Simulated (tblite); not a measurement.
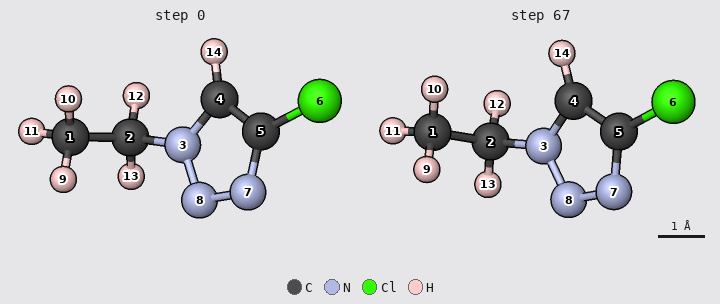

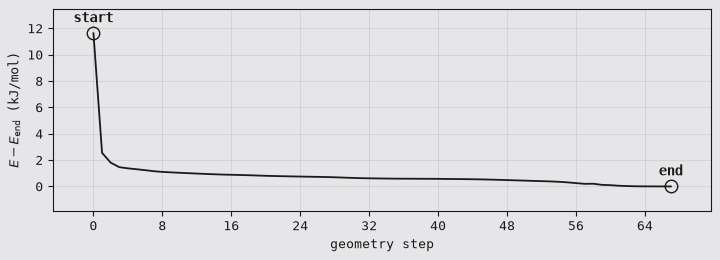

First and last geometry of a relaxation of C₄H₆ClN₃, with the history of the run. A ball-and-stick model, seen at a tilt.

Method: GFN2-xTB geometry optimisation, gas phase (tblite). 

What do the curves and the structures tell?

Answer. It converged. The atom that moves furthest after the best rigid fit is H14 (0.37 Å). Largest moves by element: H 0.37 Å, N 0.31 Å, Cl 0.20 Å, C 0.16 Å. Near-neighbour distances that change, for instance: N7–N8 1.322 → 1.279 Å, C2–N3 1.462 → 1.438 Å, C1–H11 1.105 → 1.086 Å, N3–N8 1.339 → 1.323 Å. Among the angles between lasting bonds that change: N3–N8–N7 107.0° → 109.5°, C4–N3–N8 112.3° → 110.0°, C4–C5–Cl6 126.1° → 128.3°. Among other motions, torsion angles change about C2–N3 by about 20°. The energy falls by 11.6 kJ/mol in 67 geometry steps. Cost: 0.42 s on 1 thread of Arm Neoverse V1, on a shared host.
